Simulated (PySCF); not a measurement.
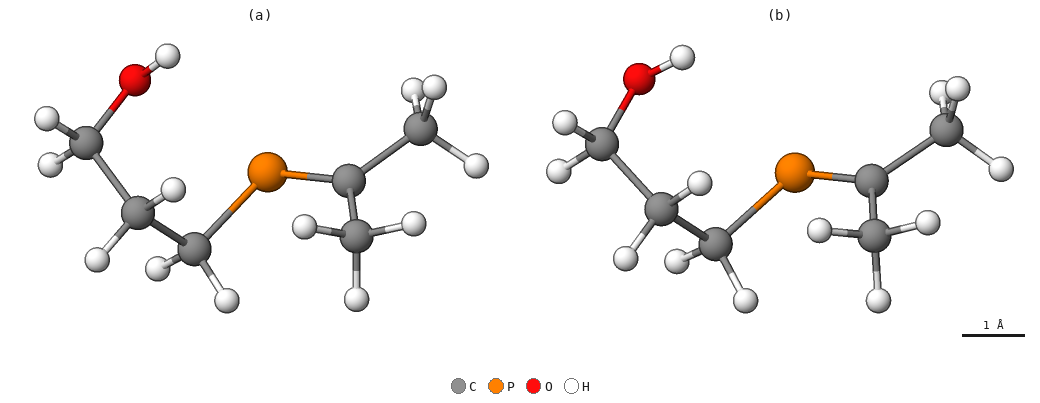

The structure of C6H13OP before (left) and after (right) a relaxation, at one scale.

A ball-and-stick model, seen at a tilt.

The start comes from GFN2-xTB. Its atoms were then displaced at random by about 0.01 Å.

Computed with PBE0-D3(BJ)/def2-SVP geometry optimisation, gas phase (PySCF 2.14.0, density-fitted response routines). 

Question: What changed between the two?

Answer: After 8 geometry steps the energy has fallen by 0.182 eV. The largest move after the best rigid fit is that of an H atom, 0.30 Å. By element the largest moves are H 0.30 Å, O 0.27 Å, P 0.13 Å, C 0.11 Å. Near-neighbour distances that change, for instance: C–H 1.073 → 1.102 Å, C–P 1.711 → 1.687 Å, C–C 1.479 → 1.501 Å, C–C 1.537 → 1.520 Å. Among the angles between lasting bonds that change: H–C–H 110.9° → 106.5°, P–C–C 112.2° → 115.2°, H–C–H 109.3° → 106.3°. The run took 2.2 min on 1 thread of Intel(R) Xeon(R) Platinum 8375C CPU @ 2.90GHz, with other jobs on the host.
